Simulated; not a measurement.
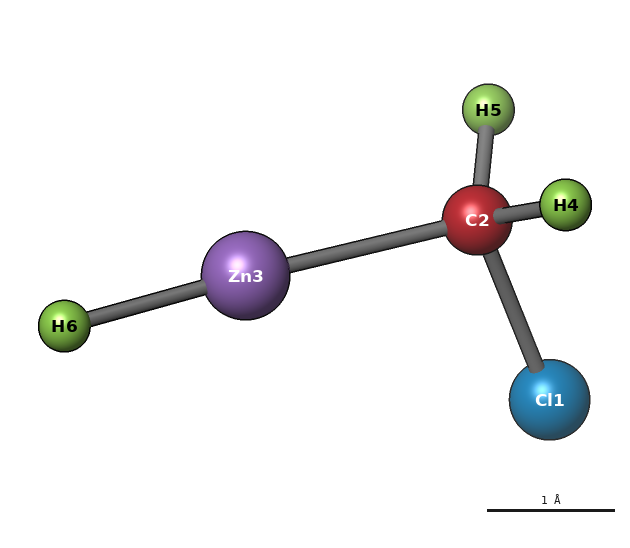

The atoms are numbered. The computed structure is the end point of a PBE0-D4/def2-TZVP optimisation. No frequency run is at hand to confirm it as a minimum.

Estimate the angles Cl1–C2–Zn3, Cl1–C2–H4, Zn3–C2–H4, H4–C2–H5, C2–Zn3–H6.

```csv
angle,degrees
Cl1–C2–Zn3,105.3
Cl1–C2–H4,106.6
Zn3–C2–H4,114.7
H4–C2–H5,108.2
C2–Zn3–H6,177.7
```

The PBE0-D4/def2-TZVP run behind this (6 atoms in its input) took 20 s on 2 threads of Arm Neoverse V2. The host was shared, and the program was a development build.
